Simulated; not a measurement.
# Geometry relaxation of C₂H₆Cl₂Si (charge +1)

C₂H₆Cl₂Si, charge +1, multiplicity 2, computed with HF/STO-3G, UHF.

The geometry was optimised with HF/STO-3G. Figures and captions count atoms from 1; the log counts them from 0 in places.

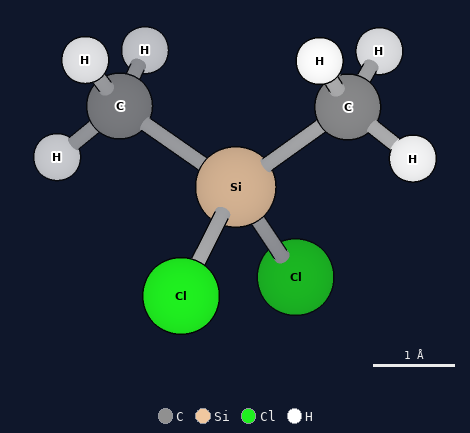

*The structure as given in the input (ball-and-stick view, seen at a tilt).*

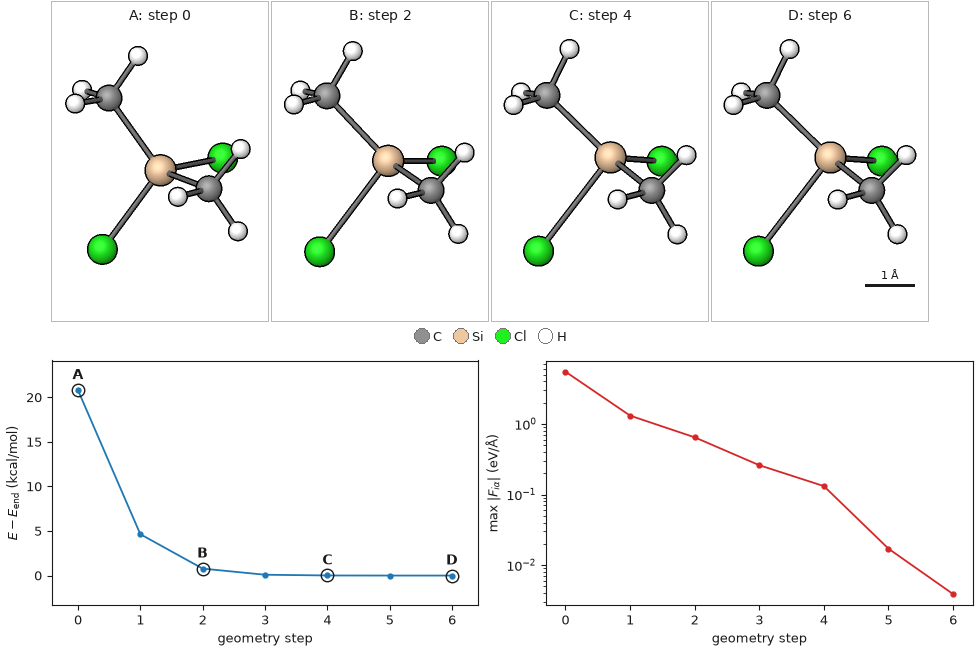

*Frames of the relaxation (ball-and-stick view, seen at a tilt) above the curves, on which the letters mark them (the first geometry is step 0 here and step 1 in the log).*

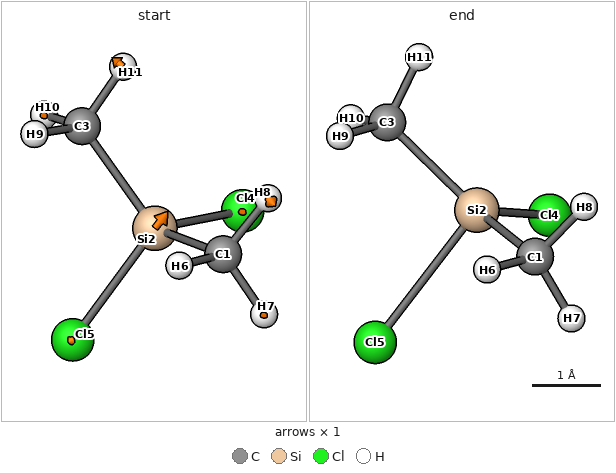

*Before (left) and after (right) the relaxation, at one scale (ball-and-stick view, seen at a tilt). The orange arrows give the displacements, at true length.*

After 6 geometry steps the energy has fallen by 20.8 kcal/mol. The largest force component goes from 5.5 to 0.0039 eV/Å. Si2 moves most after the best rigid fit: 0.34 Å. By element the largest moves are Si 0.34 Å, H 0.23 Å, Cl 0.11 Å, C 0.08 Å. Among the contacts that change: Si2–Cl5 2.088 → 2.495 Å, Si2–Cl4 2.088 → 2.047 Å, C1–Si2 1.855 → 1.850 Å. Among the angles that change: C1–Si2–Cl5 108.7° → 97.1°, C1–Si2–C3 114.7° → 124.4°, Cl4–Si2–Cl5 107.3° → 98.3°. (Atoms are counted from 1 in the order of the input.)

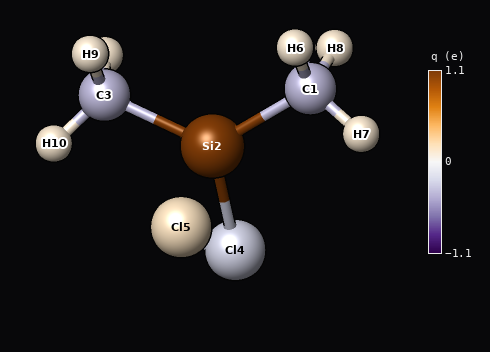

*Mulliken charges, as the colour of each atom (ball-and-stick view, seen at a tilt; atoms are numbered from 1 in the order of the input).*

By element: C −0.37, Si +1.08, Cl −0.24 to +0.18 and H +0.12 to +0.13 e.

The input that produced these results follows, with the program's output.

**Input**
```yaml
crystal:
  periodic: [false, false, false]
  atoms:
    - {symbol: C, position_ang: [-1.479947, 0.260415, 0.572527]}
    - {symbol: Si, position_ang: [0.049194, 0.398849, -0.468149]}
    - {symbol: C, position_ang: [1.418697, -0.756991, 0.010328]}
    - {symbol: Cl, position_ang: [-0.463572, 0.038692, -2.460143]}
    - {symbol: Cl, position_ang: [0.759352, 2.359319, -0.354503]}
    - {symbol: H, position_ang: [-1.251046, 0.470909, 1.609623]}
    - {symbol: H, position_ang: [-2.239857, 0.957650, 0.245137]}
    - {symbol: H, position_ang: [-1.888992, -0.740179, 0.511143]}
    - {symbol: H, position_ang: [1.726973, -0.574490, 1.032058]}
    - {symbol: H, position_ang: [2.280354, -0.628795, -0.631465]}
    - {symbol: H, position_ang: [1.088846, -1.785369, -0.066547]}
basis:
  gaussian:
    orbitals: STO-3G
total_charge: 1
magnetization:
  spin_polarized: true
  initial_magnetization: 1
hamiltonian:
  xc: hf
relax: {}
```

Launched with:
```bash
dft run job.yaml --threads 1 --pin off --max-ram 3480MiB --events-out events.jsonl --progress --plain --runs-dir runs
```

**The program's output**
```
The last accepted step is kept in runs//last_step.txt (removed where the run ends without a failure and the disk answers)
Functional definition: HF
  name "HF"
  exchange = exact_x
  correlation = 0
575 factors; integrals over basis functions are off by at most 7.5e-6 eV
mean field evaluation 1: about -34632.2597 eV, gradient 1.9e1 eV
mean field evaluation 2: about -34632.3334 eV, gradient 1.9e1 eV
mean field evaluation 4: about -34636.3463 eV, gradient 1.4e0 eV
mean field evaluation 8: about -34636.4882 eV, gradient 3.7e-1 eV
mean field evaluation 16: about -34636.5090 eV, gradient 4.1e-3 eV
mean field evaluation 32: about -34636.9846 eV, gradient 7.8e-6 eV
mean field evaluation 64: about -34634.9461 eV, gradient 6.7e0 eV
mean field evaluation 96: about -34636.8524 eV, gradient 1.1e0 eV
mean field evaluation 128: about -34636.9270 eV, gradient 2.6e-1 eV
mean field evaluation 160: about -34636.3059 eV, gradient 5.2e-1 eV
mean field evaluation 192: about -34636.9498 eV, gradient 7.4e-2 eV
mean field evaluation 224: about -34635.5999 eV, gradient 2.7e0 eV
mean field evaluation 256: about -34636.9180 eV, gradient 1.0e-1 eV
mean field -34636.98461534 eV, -1272.8857068222 hartree, gradient 7.5e-8 eV, S^2 0.752388; 7 other end points of the search recorded, 0 dependent functions left out
the calculation of the forces begins
reference -34636.98461534 eV, -1272.8857068222 hartree; 33, 32 occupied and 10, 11 virtual orbitals, 575 factors
relax step   1: F+E_penalty+E_count = -34636.98461534 eV  Δ(F+E_penalty+E_count) = +0.000e0 eV  max|allowed force component| = 5.518e0 eV/Å  Δτ_max = 0.0000 Å  (540 SCF iters, accepted)
these checks for a lower state are left out or cut short: starts, cluster_reference, orbital_swaps, neighbouring_geometries, increment
575 factors; integrals over basis functions are off by at most 1.0e-5 eV
mean field evaluation 288: about -34637.6050 eV, gradient 2.0e-1 eV
mean field -34637.68562742 eV, -1272.9114685413 hartree, gradient 3.8e-6 eV, S^2 0.751262; 2 other end points of the search recorded, 0 dependent functions left out
the calculation of the forces begins
reference -34637.68562742 eV, -1272.9114685413 hartree; 33, 32 occupied and 10, 11 virtual orbitals, 575 factors
relax step   2: F+E_penalty+E_count = -34637.68562742 eV  Δ(F+E_penalty+E_count) = -7.010e-1 eV  max|allowed force component| = 1.313e0 eV/Å  Δτ_max = 0.1907 Å  (134 SCF iters, accepted)
these checks for a lower state are left out or cut short: starts, cluster_reference, orbital_swaps, neighbouring_geometries, increment
575 factors; integrals over basis functions are off by at most 8.8e-6 eV
mean field evaluation 320: about -34637.8531 eV, gradient 6.9e-5 eV
mean field -34637.85306581 eV, -1272.9176217884 hartree, gradient 6.1e-9 eV, S^2 0.751170; 0 other end points of the search recorded, 0 dependent functions left out
the calculation of the forces begins
reference -34637.85306581 eV, -1272.9176217884 hartree; 33, 32 occupied and 10, 11 virtual orbitals, 575 factors
relax step   3: F+E_penalty+E_count = -34637.85306581 eV  Δ(F+E_penalty+E_count) = -1.674e-1 eV  max|allowed force component| = 6.469e-1 eV/Å  Δτ_max = 0.1150 Å  (81 SCF iters, accepted)
these checks for a lower state are left out or cut short: starts, cluster_reference, orbital_swaps, neighbouring_geometries, increment
575 factors; integrals over basis functions are off by at most 8.5e-6 eV
mean field -34637.88290582 eV, -1272.9187183884 hartree, gradient 3.9e-9 eV, S^2 0.751077; 0 other end points of the search recorded, 0 dependent functions left out
the calculation of the forces begins
reference -34637.88290582 eV, -1272.9187183884 hartree; 33, 32 occupied and 10, 11 virtual orbitals, 575 factors
relax step   4: F+E_penalty+E_count = -34637.88290582 eV  Δ(F+E_penalty+E_count) = -2.984e-2 eV  max|allowed force component| = 2.604e-1 eV/Å  Δτ_max = 0.0856 Å  (81 SCF iters, accepted)
these checks for a lower state are left out or cut short: starts, cluster_reference, orbital_swaps, neighbouring_geometries, increment
575 factors; integrals over basis functions are off by at most 8.5e-6 eV
mean field evaluation 352: about -34637.8864 eV, gradient 2.9e-8 eV
mean field -34637.88643146 eV, -1272.9188479533 hartree, gradient 3.4e-9 eV, S^2 0.751063; 0 other end points of the search recorded, 0 dependent functions left out
the calculation of the forces begins
reference -34637.88643146 eV, -1272.9188479533 hartree; 33, 32 occupied and 10, 11 virtual orbitals, 575 factors
relax step   5: F+E_penalty+E_count = -34637.88643146 eV  Δ(F+E_penalty+E_count) = -3.526e-3 eV  max|allowed force component| = 1.316e-1 eV/Å  Δτ_max = 0.0172 Å  (76 SCF iters, accepted)
these checks for a lower state are left out or cut short: starts, cluster_reference, orbital_swaps, neighbouring_geometries, increment
575 factors; integrals over basis functions are off by at most 8.5e-6 eV
mean field -34637.88683069 eV, -1272.9188626247 hartree, gradient 4.0e-9 eV, S^2 0.751067; 0 other end points of the search recorded, 0 dependent functions left out
the calculation of the forces begins
reference -34637.88683069 eV, -1272.9188626247 hartree; 33, 32 occupied and 10, 11 virtual orbitals, 575 factors
relax step   6: F+E_penalty+E_count = -34637.88683069 eV  Δ(F+E_penalty+E_count) = -3.992e-4 eV  max|allowed force component| = 1.708e-2 eV/Å  Δτ_max = 0.0066 Å  (75 SCF iters, accepted)
these checks for a lower state are left out or cut short: starts, cluster_reference, orbital_swaps, neighbouring_geometries, increment
575 factors; integrals over basis functions are off by at most 8.5e-6 eV
mean field -34637.88687148 eV, -1272.9188641238 hartree, gradient 3.1e-9 eV, S^2 0.751066; 0 other end points of the search recorded, 0 dependent functions left out
the calculation of the forces begins
reference -34637.88687148 eV, -1272.9188641238 hartree; 33, 32 occupied and 10, 11 virtual orbitals, 575 factors
relax step   7: F+E_penalty+E_count = -34637.88687148 eV  Δ(F+E_penalty+E_count) = -4.079e-5 eV  max|allowed force component| = 3.881e-3 eV/Å  Δτ_max = 0.0030 Å  (77 SCF iters, accepted)
575 factors; integrals over basis functions are off by at most 8.5e-6 eV
mean field evaluation 384: about -34637.8869 eV, gradient 7.1e-5 eV
mean field evaluation 416: about -34637.8804 eV, gradient 4.8e-2 eV
mean field evaluation 448: about -34637.7343 eV, gradient 6.9e-1 eV
mean field evaluation 480: about -34637.8719 eV, gradient 1.9e-1 eV
mean field evaluation 512: about -34637.1030 eV, gradient 9.7e-1 eV
mean field evaluation 544: about -34633.0992 eV, gradient 7.6e0 eV
mean field -34637.88687148 eV, -1272.9188641238 hartree, gradient 7.1e-6 eV, S^2 0.751066; 6 other end points of the search recorded, 0 dependent functions left out
the calculation of the forces begins
reference -34637.88687148 eV, -1272.9188641238 hartree; 33, 32 occupied and 10, 11 virtual orbitals, 575 factors
Total energy: -34637.88687148 eV, -1272.9188641238 hartree
Atom 0 at    -1.554694     0.272375     0.584571 Å, force     0.001700    -0.000604    -0.000174 eV/Å
Atom 1 at    -0.069703     0.078984    -0.502320 Å, force     0.000698     0.003882    -0.003430 eV/Å
Atom 2 at     1.483997    -0.794174    -0.004782 Å, force    -0.001649     0.000574     0.000474 eV/Å
Atom 3 at    -0.447509     0.114334    -2.514251 Å, force     0.000335    -0.000281     0.002237 eV/Å
Atom 4 at     0.794839     2.406758    -0.257330 Å, force    -0.000033    -0.000325     0.000422 eV/Å
Atom 5 at    -1.259232     0.530251     1.595564 Å, force    -0.001122     0.000387     0.000026 eV/Å
Atom 6 at    -2.231570     1.026850     0.199923 Å, force     0.000454     0.000102    -0.000835 eV/Å
Atom 7 at    -2.084960    -0.675515     0.612926 Å, force    -0.001440    -0.001557     0.001352 eV/Å
Atom 8 at     1.764156    -0.530968     1.009189 Å, force     0.001055    -0.000376    -0.000397 eV/Å
Atom 9 at     2.301066    -0.564020    -0.679153 Å, force    -0.000547     0.000452    -0.000642 eV/Å
Atom 10 at     1.303614    -1.864865    -0.044327 Å, force     0.000549    -0.002255     0.000969 eV/Å
Dipole moment:     0.109170    -0.156633     0.846338 e Å
```

**Trajectory as extended XYZ (Å, eV, eV/Å), 7 frames, from step=1 to step=7**
```
11
Properties=species:S:1:pos:R:3:forces:R:3 step=1 energy=-34636.98462
C    -1.4799    0.2604    0.5725   -0.1413   1.0757   0.5291
Si    0.0492    0.3988   -0.4681   -2.1848  -5.5180  -1.2786
C     1.4187   -0.7570    0.0103    0.9295   0.6999   0.3215
Cl   -0.4636    0.0387   -2.4601    0.2714   0.5387   0.4242
Cl    0.7594    2.3593   -0.3545    1.2795   3.4932   0.2752
H    -1.2510    0.4709    1.6096   -0.0118  -0.0316   0.1284
H    -2.2399    0.9577    0.2451   -0.1485   0.0082  -0.0362
H    -1.8890   -0.7402    0.5111    0.2412  -0.1768  -0.2585
H     1.7270   -0.5745    1.0321    0.0322  -0.0471   0.1198
H     2.2804   -0.6288   -0.6315    0.1002  -0.0791  -0.0844
H     1.0888   -1.7854   -0.0665   -0.3677   0.0369  -0.1404
11
Properties=species:S:1:pos:R:3:forces:R:3 step=2 energy=-34637.68563
C    -1.5129    0.2877    0.5993    0.2984  -0.1671  -0.5124
Si   -0.0205    0.2293   -0.5207   -0.4092  -1.3133   0.2668
C     1.4679   -0.7586    0.0211   -0.4880   0.1089  -0.3599
Cl   -0.4581    0.0963   -2.5360    0.1023   0.1069   0.3343
Cl    0.7627    2.3630   -0.3437    0.4654   1.2840   0.0760
H    -1.2547    0.4882    1.6332    0.1169   0.0207  -0.0716
H    -2.2679    0.9873    0.2616    0.0093   0.0217  -0.0189
H    -1.9166   -0.7172    0.5270   -0.2922   0.0116   0.2234
H     1.7479   -0.5658    1.0508   -0.0959   0.0954  -0.0303
H     2.3241   -0.6243   -0.6289    0.0000   0.0250  -0.0171
H     1.1280   -1.7859   -0.0637    0.2929  -0.1937   0.1099
11
Properties=species:S:1:pos:R:3:forces:R:3 step=3 energy=-34637.85307
C    -1.5426    0.2748    0.5902    0.1735  -0.1368  -0.1754
Si   -0.0411    0.1625   -0.5058   -0.1725  -0.6469   0.2814
C     1.4786   -0.7856    0.0042   -0.2668   0.0177  -0.0900
Cl   -0.4468    0.1143   -2.5106   -0.0039   0.0613  -0.1310
Cl    0.7873    2.4194   -0.3191    0.1151   0.2979   0.0544
H    -1.2544    0.5076    1.6098   -0.0369  -0.0042  -0.0141
H    -2.2591    1.0074    0.2339    0.0492  -0.0205  -0.0030
H    -2.0196   -0.7071    0.5771    0.0613   0.2294   0.0481
H     1.7517   -0.5476    1.0268    0.0195  -0.0240  -0.0250
H     2.3206   -0.5999   -0.6543   -0.0490   0.0139   0.0160
H     1.2253   -1.8460   -0.0523    0.1105   0.2121   0.0386
11
Properties=species:S:1:pos:R:3:forces:R:3 step=4 energy=-34637.88291
C    -1.5553    0.2748    0.5862   -0.0641  -0.1955  -0.0675
Si   -0.0701    0.0821   -0.5097   -0.0351  -0.0568  -0.0779
C     1.4864   -0.7928   -0.0038   -0.0945  -0.1848  -0.0616
Cl   -0.4503    0.1150   -2.5296    0.0404  -0.0038   0.2153
Cl    0.7911    2.3975   -0.2597    0.0163   0.0494  -0.0054
H    -1.2518    0.5275    1.5969   -0.0109  -0.0112  -0.0251
H    -2.2344    1.0339    0.2097    0.0522  -0.0642   0.0104
H    -2.0877   -0.6787    0.6132    0.1179   0.2394  -0.0043
H     1.7575   -0.5288    1.0132   -0.0074  -0.0125  -0.0259
H     2.3107   -0.5614   -0.6717   -0.0731  -0.0203   0.0347
H     1.3038   -1.8690   -0.0447    0.0581   0.2604   0.0073
11
Properties=species:S:1:pos:R:3:forces:R:3 step=5 energy=-34637.88643
C    -1.5551    0.2722    0.5850   -0.0169  -0.0386  -0.0154
Si   -0.0707    0.0774   -0.5046    0.0233  -0.0063   0.1316
C     1.4844   -0.7946   -0.0045   -0.0163  -0.0388  -0.0155
Cl   -0.4466    0.1161   -2.5128   -0.0229  -0.0068  -0.1058
Cl    0.7937    2.4064   -0.2626    0.0024   0.0031   0.0067
H    -1.2567    0.5277    1.5961   -0.0073  -0.0027  -0.0132
H    -2.2304    1.0301    0.2023    0.0147  -0.0232   0.0106
H    -2.0886   -0.6756    0.6128    0.0323   0.0610  -0.0030
H     1.7609   -0.5315    1.0109   -0.0008  -0.0050  -0.0145
H     2.3029   -0.5610   -0.6769   -0.0211  -0.0106   0.0175
H     1.3061   -1.8671   -0.0456    0.0125   0.0680   0.0009
11
Properties=species:S:1:pos:R:3:forces:R:3 step=6 energy=-34637.88683
C    -1.5544    0.2720    0.5846    0.0085   0.0149  -0.0015
Si   -0.0694    0.0800   -0.5027   -0.0045  -0.0075  -0.0097
C     1.4836   -0.7943   -0.0046    0.0023   0.0171  -0.0003
Cl   -0.4483    0.1124   -2.5149    0.0051   0.0060   0.0153
Cl    0.7959    2.4096   -0.2572   -0.0052  -0.0133  -0.0030
H    -1.2585    0.5292    1.5957   -0.0041   0.0010  -0.0018
H    -2.2312    1.0268    0.2004   -0.0008  -0.0005   0.0028
H    -2.0846   -0.6757    0.6124   -0.0018  -0.0078  -0.0007
H     1.7630   -0.5314    1.0097    0.0030  -0.0015  -0.0032
H     2.3010   -0.5639   -0.6786    0.0012  -0.0012   0.0024
H     1.3031   -1.8648   -0.0447   -0.0037  -0.0072  -0.0003
11
Properties=species:S:1:pos:R:3:forces:R:3 step=7 energy=-34637.88687
C    -1.5547    0.2724    0.5846    0.0017  -0.0006  -0.0002
Si   -0.0697    0.0790   -0.5023    0.0007   0.0039  -0.0034
C     1.4840   -0.7942   -0.0048   -0.0016   0.0006   0.0005
Cl   -0.4475    0.1143   -2.5143    0.0003  -0.0003   0.0022
Cl    0.7948    2.4068   -0.2573    0.0000  -0.0003   0.0004
H    -1.2592    0.5303    1.5956   -0.0011   0.0004   0.0000
H    -2.2316    1.0269    0.1999    0.0005   0.0001  -0.0008
H    -2.0850   -0.6755    0.6129   -0.0014  -0.0016   0.0014
H     1.7642   -0.5310    1.0092    0.0011  -0.0004  -0.0004
H     2.3011   -0.5640   -0.6792   -0.0005   0.0005  -0.0006
H     1.3036   -1.8649   -0.0443    0.0005  -0.0023   0.0010
```

**Key numbers**

```json
{"quantity": "outcome", "value": "converged"}
{"quantity": "total energy", "value": "−1272.918864 hartree"}
{"quantity": "basis functions", "value": "43"}
{"quantity": "largest force", "value": "0.005 eV/Å"}
{"quantity": "⟨S²⟩", "value": "0.751"}
{"quantity": "SCF solution under orbital rotations", "value": "stable"}
{"quantity": "hardware", "value": "1 thread of Arm Neoverse V1, 24 GiB of memory available, shared host"}
{"quantity": "wall time", "value": "21 s"}
{"quantity": "peak memory", "value": "0.13 GiB"}
```
